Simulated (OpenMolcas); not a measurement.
# Excited-state calculation of SiH4 (part 1 of 2)

SiH4, SMILES [SiH4], computed with CASPT2/aug-cc-pVDZ (OpenMolcas 26.06).

The geometry comes from this level: PBE0-D4/def2-TZVP.

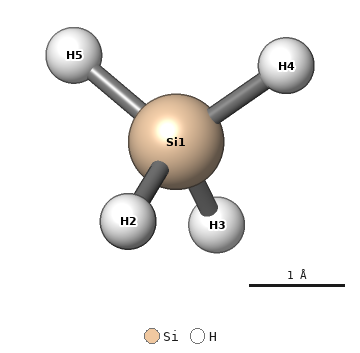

**Figure 1.** The input geometry (ball-and-stick view, seen at a tilt; atoms are numbered from 1 in the order of the input). Bond lengths as drawn: H–Si 1.48 Å.

The input
```
>>> EXPORT MOLCAS_PRINT=2
&GATEWAY
Coord
geom.xyz
Basis
aug-cc-pVDZ
Group
NoSym
RICD
&SEWARD
&RASSCF
FileOrb
$CurrDir/step2.RasOrb
Spin
1
Nactel
8 0 0
Inactive
5
Ras2
8
CIRoot
2 2 1
Thrs
1e-10 0.0001 1e-05
OrbListing
Nothing
&CASPT2
Multistate
all
IPEA
0.25
Shift
0.2
```

File geom.xyz
```
5

Si     0.000000     0.000000    -0.000100
H      0.967600    -0.688400     0.890900
H     -1.331000     0.044900     0.656000
H     -0.105100    -0.740300    -1.282600
H      0.468500     1.383800    -0.264200
```

Run on 1 thread of Intel Xeon @ 2.50GHz (Skylake/Cascade Lake), 176 GiB of memory available, shared host.

Command:
```bash
export MOLCAS_MEM=1860
pymolcas step10.inp > step10.log
```

Log
```
--- Start Module: gateway ---

                                              &GATEWAY

                       available to each process: 1.9 GB of memory, 1 thread

++    Symmetry information:
      ---------------------

                    Character Table for C1

                             E
                    a        1  x, y, xy, Rz, z, xz, Ry, yz, Rx, I
--

++    Basis set information:
      ----------------------

      Basis set label: SI.AUG-CC-PVDZ.........

      Electronic valence basis set:
      ------------------
      Associated Effective Charge  14.000000 au
      Associated Actual Charge     14.000000 au
      Nuclear Model: Point charge

      Shell  nPrim  nBasis  Cartesian Spherical Contaminant
         s      13       5        X
         p       9       4        X
         d       2       2                 X

      Basis set label: H.AUG-CC-PVDZ.........

      Electronic valence basis set:
      ------------------
      Associated Effective Charge   1.000000 au
      Associated Actual Charge      1.000000 au
      Nuclear Model: Point charge

      Shell  nPrim  nBasis  Cartesian Spherical Contaminant
         s       5       3        X
         p       2       2        X
--

++    Molecular structure info:
      -------------------------

                    ************************************************
                    **** Cartesian Coordinates / bohr, angstrom ****
                    ************************************************

     Center  Label                x              y              z                     x              y              z
        1      SI1              0.000000       0.000000      -0.000189              0.000000       0.000000      -0.000100
        2      H2               1.828499      -1.300887       1.683557              0.967600      -0.688400       0.890900
        3      H3              -2.515225       0.084849       1.239660             -1.331000       0.044900       0.656000
        4      H4              -0.198610      -1.398964      -2.423763             -0.105100      -0.740300      -1.282600
        5      H5               0.885337       2.615003      -0.499266              0.468500       1.383800      -0.264200

                    ***************************************
                    *    InterNuclear Distances / bohr    *
                    ***************************************

               1 SI1           2 H2            3 H3            4 H4            5 H5
    1 SI1      0.000000
    2 H2       2.805480        0.000000
    3 H3       2.805492        4.580966        0.000000
    4 H4       2.805398        4.581361        4.581384        0.000000
    5 H5       2.805555        4.581317        4.581415        4.581546        0.000000

                    *******************************************
                    *    InterNuclear Distances / angstrom    *
                    *******************************************

               1 SI1           2 H2            3 H3            4 H4            5 H5
    1 SI1      0.000000
    2 H2       1.484596        0.000000
    3 H3       1.484602        2.424143        0.000000
    4 H4       1.484553        2.424352        2.424364        0.000000
    5 H5       1.484636        2.424329        2.424381        2.424450        0.000000

                    **************************************
                    *    Valence Bond Angles / degree    *
                    **************************************
                          Atom centers                 Phi
                      2 H2       1 SI1      3 H3       109.46
                      2 H2       1 SI1      4 H4       109.47
                      2 H2       1 SI1      5 H5       109.47
                      3 H3       1 SI1      4 H4       109.48
                      3 H3       1 SI1      5 H5       109.47
                      4 H4       1 SI1      5 H5       109.48
--

            Nuclear Potential Energy             21.27058826 au

--- Stop Module: gateway /rc=_RC_ALL_IS_WELL_ ---

--- Start Module: seward ---

                                              &SEWARD

                       available to each process: 1.9 GB of memory, 1 thread

               SEWARD will generate:
                  Multipole Moment integrals up to order  2
                  Kinetic Energy integrals
                  Nuclear Attraction integrals (point charge)
                  One-Electron Hamiltonian integrals
                  Velocity integrals
                  Orbital angular momentum around (  0.0000   0.0000  -0.0002 )
                  Velocity quadrupole around (  0.0000   0.0000  -0.0002 )
                  RI decomposed two-electron repulsion integrals stored Cholesky style
                   - acCD auxiliary basis
                   - CD Threshold:   1.00E-04

                   Integrals are discarded if absolute value <: 1.00E-14
                   Integral cutoff threshold is set to       <: 1.00E-16

            Nuclear Potential Energy             21.27058826 au

      Basis set specifications :
      Symmetry species         a
      Basis functions           63

--- Stop Module: seward /rc=_RC_ALL_IS_WELL_ ---

--- Start Module: rasscf ---

                                              &RASSCF

                       available to each process: 1.9 GB of memory, 1 thread

      Header of the ONEINT file:
      --------------------------

      OrdInt status: non-squared

      Cartesian coordinates in angstrom:
      -----------------------------------------------------
      No.  Label        X            Y            Z
      -----------------------------------------------------
       1   SI1        0.00000000   0.00000000  -0.00010000
       2   H2         0.96760000  -0.68840000   0.89090000
       3   H3        -1.33100000   0.04490000   0.65600000
       4   H4        -0.10510000  -0.74030000  -1.28260000
       5   H5         0.46850000   1.38380000  -0.26420000
      -----------------------------------------------------
      Nuclear repulsion energy =   21.27058826

++    Wave function specifications:
      -----------------------------

      Number of closed shell electrons          10
      Number of electrons in active shells       8
      Max number of holes in RAS1 space          0
      Max nr of electrons in RAS3 space          0
      Number of inactive orbitals                5
      Number of active orbitals                  8
      Number of secondary orbitals              50
      Spin quantum number                      0.0
      State symmetry                             1
--

++    Orbital specifications:
      -----------------------

      Symmetry species                           1
                                                 a
      Frozen orbitals                            0
      Inactive orbitals                          5
      Active orbitals                            8
      RAS1 orbitals                              0
      RAS2 orbitals                              8
      RAS3 orbitals                              0
      Secondary orbitals                        50
      Deleted orbitals                           0
      Number of basis functions                 63
--

++    CI expansion specifications:
      ----------------------------

      Number of CSFs                          1764
      Number of spin combinations             2485
      Number of determinants                  4900
      Number of root(s) required                 2
      Root chosen for geometry opt.              2
      CI roots used                              1     2
      weights                                0.500 0.500
      highest root included in the CI            2
      max. size of the explicit Hamiltonian    200
--

++    Optimization specifications:
      ----------------------------

      RASSCF algorithm: LK RI/DF
      Maximum number of macro iterations       200
      Maximum number of SX iterations          100
      Threshold for RASSCF energy            1.000E-10
      Threshold for max MO rotation          1.000E-04
      Threshold for max BLB element          1.000E-05
      Level shift parameter                  5.000E-01
      Make Quasi-Newton update
--

      The MO-coefficients are taken from the file:
      step2.RasOrb
      Title: RASSCF average (pseudo-natural) orbitals

      Total molecular charge    0.00

      ************************************************************************************************************************
      *                                            Wave function control section                                             *
      ************************************************************************************************************************

                                         RASSCF iterations: Energy and convergence statistics
                                         ----------------------------------------------------

          iter iter root      energy       change     param      element    value   shift minimum  type update hh:mm:ss
 Nr of preliminary CI iterations:   4
        1   1    6    0  -291.11451348    0.00E+00   6.55E-04*   2   9 1  4.80E-04*  0.20   0.00    SX    NO    0:00:00
        2   1    5    0  -291.11451405   -5.72E-07*  3.92E-04*   7  21 1  5.28E-05*  0.20   0.00    SX    NO    0:00:00
        3   1    5    0  -291.11451417   -1.22E-07*  2.41E-04*  10  16 1  4.01E-05*  0.20   0.00    SX    NO    0:00:00
        4   7    6    0  -291.11451886   -4.69E-06*  3.91E-04*   2   9 1 -4.14E-04*  0.20   0.00    SX    NO    0:00:00
        5   4    5    0  -291.11451913   -2.68E-07*  2.18E-04*   2   9 1 -6.62E-05*  0.20   1.39    QN   YES    0:00:00
        6   5    5    0  -291.11451918   -5.08E-08*  2.24E-04*   2   9 1  3.05E-05*  0.20   1.20    QN   YES    0:00:00
        7   3    5    0  -291.11451919   -1.47E-08* -3.24E-04*   2   9 1  3.18E-05*  0.20   1.91    QN   YES    0:00:00
        8   4    4    0  -291.11451921   -1.25E-08*  1.72E-04*   7  23 1  1.34E-05*  0.20   1.36    QN   YES    0:00:00
        9   3    4    0  -291.11451921   -3.86E-09*  1.32E-04*   7  21 1  7.70E-06   0.20   1.54    QN   YES    0:00:00
       10   1    4    0  -291.11451921   -1.42E-09* -5.81E-05   10  16 1 -4.57E-06   0.20   0.94    QN   YES    0:00:00
       11   1    4    0  -291.11451921   -8.87E-10* -3.28E-05    7  23 1 -4.11E-06   0.20   1.20    QN   YES    0:00:00
       12   1    4    0  -291.11451921   -5.58E-10* -6.92E-05   10  16 1 -2.99E-06   0.20   2.40    QN   YES    0:00:00
       13   1    4    0  -291.11451921   -5.81E-10* -2.97E-05    2   9 1  3.50E-06   0.20   1.29    QN   YES    0:00:00
       14   1    3    0  -291.11451921   -1.51E-10* -2.05E-05    2   9 1  1.92E-06   0.20   1.75    QN   YES    0:00:00
       15   1    3    0  -291.11451921   -8.37E-11   6.69E-06    7  21 1  7.82E-07   0.20   1.32    QN   YES    0:00:00
      Convergence after 15 iterations
       16   1    3    0  -291.11451921   -2.45E-11   6.69E-06   10  18 1 -6.33E-07   0.20   1.32    QN   YES    0:00:00

      ************************************************************************************************************************
                                                      Wave function printout:
                       occupation of active orbitals, and spin coupling of open shells (u,d: Spin up or down)
      ************************************************************************************************************************

      Note: transformation to natural orbitals
      has been made, which may change the order of the CSFs.

      printout of CI-coefficients larger than  0.05 for root  1
      energy=    -291.280050
      conf/sym  11111111     Coeff  Weight
             1  22220000  -0.98136 0.96307
             3  222u0d00   0.05094 0.00259
             5  222u000d   0.05778 0.00334
            27  22200002   0.05346 0.00286
            63  22020020   0.05742 0.00330
            86  u2d200ud  -0.06636 0.00440

      printout of CI-coefficients larger than  0.05 for root  2
      energy=    -290.948988
      conf/sym  11111111     Coeff  Weight
             2  222ud000  -0.97375 0.94819
            19  2220ud00  -0.06134 0.00376
            24  2220u00d  -0.08210 0.00674
            54  u22du00d  -0.06263 0.00392
            81  u2d2u0d0  -0.05488 0.00301
           220  220ud020   0.05806 0.00337
           266  u2dud0ud  -0.07471 0.00558

      Natural orbitals and occupation numbers for root  1
      sym 1:   1.985277   1.999108   1.976225   1.978254   0.000506   0.016963   0.019111   0.024556

      Natural orbitals and occupation numbers for root  2
      sym 1:   1.972296   1.996825   1.963029   0.980841   1.025988   0.009188   0.023364   0.028469

      ************************************************************************************************************************
      *                                                    Final results                                                     *
      ************************************************************************************************************************

++    Final optimization conditions:
      ------------------------------

      Average CI energy                            -291.11451921
      RASSCF energy for state  2                   -290.94898817
      Super-CI energy                                -0.00000000
      RASSCF energy change                            0.00000000
      Max change in MO coefficients               3.030E-05
      Max non-diagonal density matrix element     6.690E-06
      Maximum BLB matrix element                 -6.327E-07
      (orbital pair  10,  18 in symmetry   1)
      Norm of electronic gradient            7.343E-02
--

      Final state energy(ies):
      ------------------------

::    RASSCF root number  1 Total energy:   -291.28005026
::    RASSCF root number  2 Total energy:   -290.94898817
      Von Neumann Entropy (Root   1) =  0.24731

      Mulliken population analysis for root number:  1
      -----------------------------------------------

++    Molecular charges:
      ------------------

      Mulliken charges per centre
      ---------------------------

                SI1     H2      H3      H4      H5
      Total   13.7867  1.0615  1.0350  1.0818  1.0350

      N-E      0.2133 -0.0615 -0.0350 -0.0818 -0.0350

      Total electronic charge=   18.000000

      Total            charge=   -0.000000
--
```

Run time: the OpenMolcas run behind this (5 atoms in its input) took 9.9 s (wall time) on one thread of Intel Xeon Platinum 8259CL (Skylake/Cascade Lake). The machine was shared, so the time is rough.
